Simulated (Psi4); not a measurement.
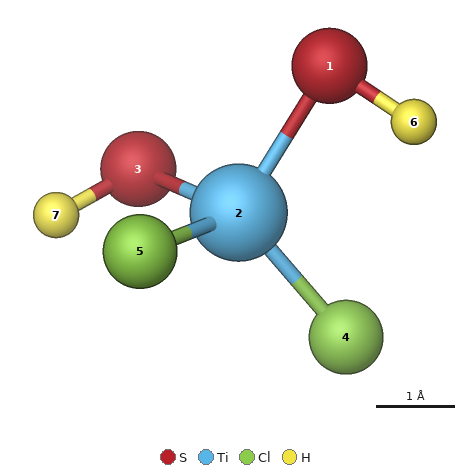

*The structure as given in the input (ball-and-stick view, seen at a tilt; atoms are numbered from 1 in the order of the input). Sticks mark near contacts.*

# TiH₂S₂Cl₂: single-point calculation

TiH₂S₂Cl₂, SMILES [SH][Ti]([SH])([Cl])[Cl], computed with wB97M-V/def2-TZVPP, RKS (Psi4 1.11).

The geometry was optimised with PBE0/def2-TZVP.

Input file (job.py)
```python
import psi4

psi4.set_memory(3300000000)
psi4.set_num_threads(2)
psi4.set_output_file('cl2h2s2ti.out', False)

m = psi4.geometry("""
0 1
S     -1.349984     0.818934     1.475836
Ti     0.005243     0.036940    -0.153337
S      1.296752    -1.438474     0.968274
Cl    -1.213200    -0.925908    -1.683159
Cl     1.269167     1.603711    -0.989942
H     -2.377518     0.879845     0.603923
H      2.392175    -0.983295     0.326630
symmetry c1
""")

psi4.set_options({
    'basis': 'def2-TZVPP',
    'scf_type': 'df',
    'dft_radial_points': 99,
    'dft_spherical_points': 590,
    'dft_vv10_postscf': True,
})

E = psi4.energy('wb97m-v')
print(f'wb97m-v energy: {E:.10f} Eh')
```

Machine: 2 threads of Intel Xeon @ 2.50GHz (Skylake/Cascade Lake), 96 GiB of memory available, shared host.

Launched with:
```bash
python job.py
```

The program's output
```
Psi4 1.11 release

   => Loading Basis Set <=

    Name: DEF2-TZVPP
    Role: ORBITAL
    Keyword: BASIS

         ---------------------------------------------------------
                                   SCF
                              RKS Reference
                        2 Threads,   3147 MiB Core
         ---------------------------------------------------------

  ==> Geometry <==

    Molecular point group: c1
    Full point group: C1

    Geometry (in Angstrom), charge = 0, multiplicity = 1:

       Center              X                  Y                   Z               Mass
    ------------   -----------------  -----------------  -----------------  -----------------
         S           -1.352819682176     0.788686016892     1.594122182110    31.972071174400
         TI           0.002407317824     0.006692016892    -0.035050817890    47.947941980000
         S            1.293916317824    -1.468721983108     1.086560182110    31.972071174400
         CL          -1.216035682176    -0.956155983108    -1.564872817890    34.968852682000
         CL           1.266331317824     1.573463016892    -0.871655817890    34.968852682000
         H           -2.380353682176     0.849597016892     0.722209182110     1.007825032230
         H            2.389339317824    -1.013542983108     0.444916182110     1.007825032230

  Running in c1 symmetry.

  Rotational constants: A =      0.03862  B =      0.03841  C =      0.03590 [cm^-1]
  Rotational constants: A =   1157.91863  B =   1151.48322  C =   1076.35959 [MHz]
  Nuclear repulsion =  620.701020171498158

  Charge       = 0
  Multiplicity = 1
  Electrons    = 90
  Nalpha       = 45
  Nbeta        = 45

  ==> Algorithm <==

  SCF Algorithm Type is DF.
  DIIS enabled.
  MOM disabled.
  Fractional occupation disabled.
  Guess Type is SAD.
  Energy threshold   = 1.00e-06
  Density threshold  = 1.00e-06
  Integral threshold = 1.00e-12

  ==> Primary Basis <==

  Basis Set: DEF2-TZVPP
    Blend: DEF2-TZVPP
    Number of shells: 86
    Number of basis functions: 260
    Number of Cartesian functions: 302
    Spherical Harmonics?: true
    Max angular momentum: 4

  ==> DFT Potential <==

   => LibXC <=

    Version 7.1.2

   => Composite Functional: WB97M-V <=

    wB97M-V Hyb-GGA Exchange-Correlation Functional

    Deriv               =              1
    GGA                 =           TRUE
    Meta                =           TRUE

    Exchange Hybrid     =           TRUE
    MP2 Hybrid          =          FALSE

   => Exchange-Correlation Functionals <=

    1.0000   wB97M-V exchange-correlation functional

   => Exact (HF) Exchange <=

    0.8500            HF,LR [omega = 0.3000]
    0.1500               HF

   => LibXC Density Thresholds  <==

    XC_HYB_MGGA_XC_WB97M_V:  1.00E-13

   => VV10 Non-Local Parameters <=

    VV10 B              =     6.0000E+00
    VV10 C              =     1.0000E-02

   => Molecular Quadrature <=

    Radial Scheme          =       TREUTLER
    Pruning Scheme         =           NONE
    Nuclear Scheme         =       TREUTLER

    Blocking Scheme        =         OCTREE
    BS radius alpha        =              1
    Pruning alpha          =              1
    Radial Points          =             99
    Spherical Points       =            590
    Total Points           =         389724
    Total Blocks           =           2907
    Max Points             =            256
    Max Functions          =            216
    Weights Tolerance      =       1.00E-15

   => Loading Basis Set <=

    Name: (DEF2-TZVPP AUX)
    Role: JKFIT
    Keyword: DF_BASIS_SCF

  ==> Integral Setup <==

  DFHelper Memory: AOs need 1.133 GiB; user supplied 1.133 GiB.
  SCF_SUBTYPE=INCORE selected. In-core MEM_DF algorithm will be used.
  Using in-core AOs.

  ==> MemDFJK: Density-Fitted J/K Matrices <==

    J tasked:                   Yes
    K tasked:                   Yes
    wK tasked:                  Yes
    Omega:                3.000E-01
    Memory [MiB]:              1159
    Algorithm:                 Core
    Schwarz Cutoff:           1E-12
    Mask sparsity (%):       9.7722
    Fitting Condition:        1E-10

   => Auxiliary Basis Set <=

  Basis Set: (DEF2-TZVPP AUX)
    Blend: DEF2-UNIVERSAL-JKFIT
    Number of shells: 222
    Number of basis functions: 812
    Number of Cartesian functions: 1037
    Spherical Harmonics?: true
    Max angular momentum: 6

  Cached 25.0% of DFT collocation blocks in 1.069 [GiB].

  Minimum eigenvalue in the overlap matrix is 1.5531087599E-03.
  Reciprocal condition number of the overlap matrix is 2.9482963363E-04.
    Using symmetric orthogonalization.

  ==> Pre-Iterations <==

  SCF Guess: Superposition of Atomic Densities via on-the-fly atomic UHF (no occupation information).

   -------------------------
    Irrep   Nso     Nmo
   -------------------------
     A        260     260
   -------------------------
    Total     260     260
   -------------------------

  VV10: post-SCF option active

  ==> Iterations <==

                           Total Energy        Delta E     RMS |[F,P]|

   @DF-RKS iter SAD: -2567.22937664536630   -2.56723e+03   0.00000e+00
   @DF-RKS iter   1: -2567.72836607977706   -4.98989e-01   2.90563e-03 DIIS/ADIIS
   @DF-RKS iter   2: -2566.60708889810348    1.12128e+00   8.06513e-03 DIIS/ADIIS
   @DF-RKS iter   3: -2567.91582894001067   -1.30874e+00   9.61990e-04 DIIS/ADIIS
   @DF-RKS iter   4: -2567.93109254351020   -1.52636e-02   4.16138e-04 DIIS/ADIIS
   @DF-RKS iter   5: -2567.93604433419705   -4.95179e-03   5.98004e-05 DIIS
   @DF-RKS iter   6: -2567.93622873247523   -1.84398e-04   1.83027e-05 DIIS
   @DF-RKS iter   7: -2567.93628366539861   -5.49329e-05   7.59059e-06 DIIS
   @DF-RKS iter   8: -2567.93629151888808   -7.85349e-06   3.63257e-06 DIIS
   @DF-RKS iter   9: -2567.93629425147174   -2.73258e-06   1.15239e-06 DIIS
   @DF-RKS iter  10: -2567.93629468641211   -4.34940e-07   4.86433e-07 DIIS
  Energy and wave function converged.

  ==> Computing Non-Self-Consistent VV10 Energy Correction <==

  ==> Post-Iterations <==

   Electrons on quadrature grid:
      Ntotal   =   90.0000001827 ; deviation = 1.827e-07

    Orbital Energies [Eh]
    ---------------------

    Doubly Occupied:

       1A   -179.422547     2A   -101.881474     3A   -101.881240
       4A    -89.205443     5A    -89.204609     6A    -20.241145
       7A    -16.880040     8A    -16.879155     9A    -16.878798
      10A     -9.655703    11A     -9.655461    12A     -8.136590
      13A     -8.135718    14A     -7.355753    15A     -7.355510
      16A     -7.354363    17A     -7.354094    18A     -7.354085
      19A     -7.353871    20A     -6.045455    21A     -6.044611
      22A     -6.041844    23A     -6.040993    24A     -6.040729
      25A     -6.039813    26A     -2.618367    27A     -1.711914
      28A     -1.708893    29A     -1.707072    30A     -0.947009
      31A     -0.939984    32A     -0.859457    33A     -0.852447
      34A     -0.537857    35A     -0.522877    36A     -0.497166
      37A     -0.488564    38A     -0.471268    39A     -0.459992
      40A     -0.457697    41A     -0.440012    42A     -0.432635
      43A     -0.427706    44A     -0.392274    45A     -0.377651

    Virtual:

      46A     -0.050462    47A     -0.041036    48A     -0.027713
      49A     -0.027233    50A     -0.022650    51A      0.037112
      52A      0.084422    53A      0.110383    54A      0.120477
      55A      0.128730    56A      0.137092    57A      0.151235
      58A      0.157532    59A      0.169474    60A      0.197971
      61A      0.199436    62A      0.226701    63A      0.261870
      64A      0.264689    65A      0.291286    66A      0.302489
      67A      0.316960    68A      0.333914    69A      0.338114
      70A      0.360570    71A      0.365375    72A      0.381179
      73A      0.387950    74A      0.394616    75A      0.401143
      76A      0.408229    77A      0.416004    78A      0.433831
      79A      0.458279    80A      0.473328    81A      0.485533
      82A      0.496522    83A      0.510939    84A      0.516073
      85A      0.518761    86A      0.520908    87A      0.541197
      88A      0.543850    89A      0.553544    90A      0.580352
      91A      0.601142    92A      0.608518    93A      0.659463
      94A      0.669912    95A      0.671194    96A      0.673884
      97A      0.698775    98A      0.707808    99A      0.713575
     100A      0.744311   101A      0.758715   102A      0.771272
     103A      0.863081   104A      0.892926   105A      0.899303
     106A      0.912374   107A      0.925980   108A      0.941373
     109A      0.985030   110A      1.004647   111A      1.046524
     112A      1.099087   113A      1.100274   114A      1.122487
     115A      1.132292   116A      1.220667   117A      1.275454
     118A      1.288584   119A      1.294450   120A      1.302498
     121A      1.327187   122A      1.436786   123A      1.450437
     124A      1.499793   125A      1.532017   126A      1.538872
     127A      1.574174   128A      1.598305   129A      1.601253
     130A      1.616219   131A      1.625929   132A      1.628466
     133A      1.646546   134A      1.675405   135A      1.690191
     136A      1.706783   137A      1.724491   138A      1.784410
     139A      1.796361   140A      1.814865   141A      1.823402
     142A      1.843464   143A      1.850674   144A      1.858450
     145A      1.861372   146A      1.868037   147A      1.879299
     148A      1.895701   149A      1.906568   150A      1.911068
     151A      1.927544   152A      1.947219   153A      1.959333
     154A      1.965166   155A      1.967384   156A      1.985609
     157A      1.992751   158A      2.001373   159A      2.020486
     160A      2.028336   161A      2.064687   162A      2.106956
     163A      2.128160   164A      2.146645   165A      2.151418
     166A      2.156381   167A      2.165957   168A      2.196738
     169A      2.214251   170A      2.230308   171A      2.233169
     172A      2.287521   173A      2.295538   174A      2.321817
     175A      2.324111   176A      2.339423   177A      2.345959
     178A      2.384180   179A      2.393440   180A      2.394031
     181A      2.415280   182A      2.421209   183A      2.482515
     184A      2.489723   185A      2.505541   186A      2.524905
     187A      2.540827   188A      2.669933   189A      2.697420
     190A      2.893141   191A      2.934787   192A      2.938723
     193A      2.954299   194A      2.978970   195A      3.017939
     196A      3.034916   197A      3.035683   198A      3.171453
     199A      3.253353   200A      3.271972   201A      3.281369
     202A      3.297175   203A      3.322182   204A      3.340656
     205A      3.392479   206A      3.404413   207A      3.428037
     208A      3.448869   209A      3.464258   210A      3.506632
     211A      3.548444   212A      3.641118   213A      3.650511
     214A      3.655218   215A      3.828202   216A      3.840114
     217A      4.008014   218A      4.009484   219A      4.011877
     220A      4.020071   221A      4.132705   222A      4.142328
     223A      4.609371   224A      4.617527   225A      6.860610
     226A      6.862794   227A      6.880042   228A      6.888443
     229A      6.899833   230A      6.905355   231A      6.948627
     232A      6.953837   233A      7.345463   234A      7.347843
     235A      8.155451   236A      8.158221   237A      8.173311
     238A      8.178772   239A      8.250701   240A      8.273143
     241A      8.299570   242A      8.323928   243A      8.336560
     244A      8.363360   245A      9.044484   246A      9.072036
     247A      9.391555   248A      9.433185   249A      9.477837
     250A      9.562566   251A     10.942652   252A     10.957787
     253A     10.968469   254A     10.978351   255A     11.321937
     256A     11.482321   257A     19.969537   258A     19.993067
     259A     25.171809   260A     25.320616

    Final Occupation by Irrep:
              A
    DOCC [    45 ]
    NA   [    45 ]
    NB   [    45 ]

  @DF-RKS Final Energy: -2567.57133920810793

   => Energetics <=

    Nuclear Repulsion Energy =            620.7010201714981577
    One-Electron Energy =               -4773.4346816617817240
    Two-Electron Energy =                1701.4606091420312168
    DFT Exchange-Correlation Energy =    -116.6637963576002761
    Empirical Dispersion Energy =           0.0000000000000000
    VV10 Nonlocal Energy =                  0.3655094977450470
    Total Energy =                      -2567.5713392081079292

Computation Completed

Properties will be evaluated at   0.000000,   0.000000,   0.000000 [a0]

Properties computed using the SCF density matrix

 Multipole Moments:

 ------------------------------------------------------------------------------------
     Multipole            Electronic (a.u.)      Nuclear  (a.u.)        Total (a.u.)
 ------------------------------------------------------------------------------------

 L = 1.  Multiply by 2.5417464519 to convert [e a0] to [Debye]
 Dipole X            :          0.0651580           -0.0481529            0.0170052
 Dipole Y            :          0.7776937           -0.7617060            0.0159876
 Dipole Z            :         -3.5131016            3.5261125            0.0130109
 Magnitude           :                                                    0.0267220

 ------------------------------------------------------------------------------------

	total time  =         93 seconds =       1.55 minutes
```

Standard output
```
wb97m-v energy: -2567.5713392081 Eh
```

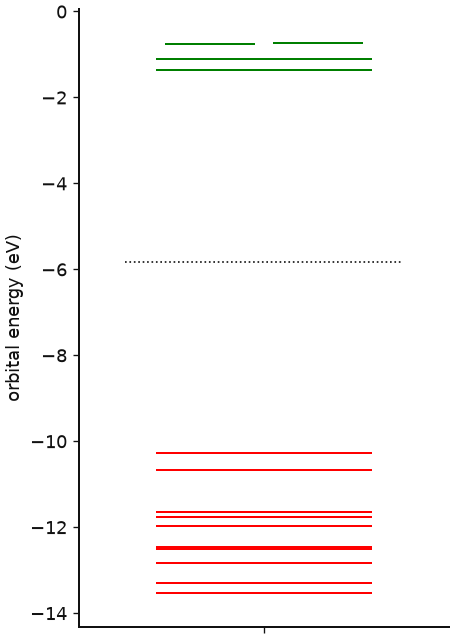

*Orbital energies near the frontier; the dotted line parts filled from empty levels, and levels within 0.02 eV of each other stand side by side.*

Highest filled −10.28 eV, lowest empty −1.37 eV, 8.91 eV apart.

Summary

| quantity | value |
| --- | --- |
| outcome | converged |
| total energy | −2567.571339 hartree |
| basis functions | 260 |
| HOMO | −10.28 eV |
| LUMO | −1.37 eV |
| dipole moment | 0.07 D |
| wall time | 95 s (CPU time 5.6 min) |
| peak memory | 2.6 GiB |
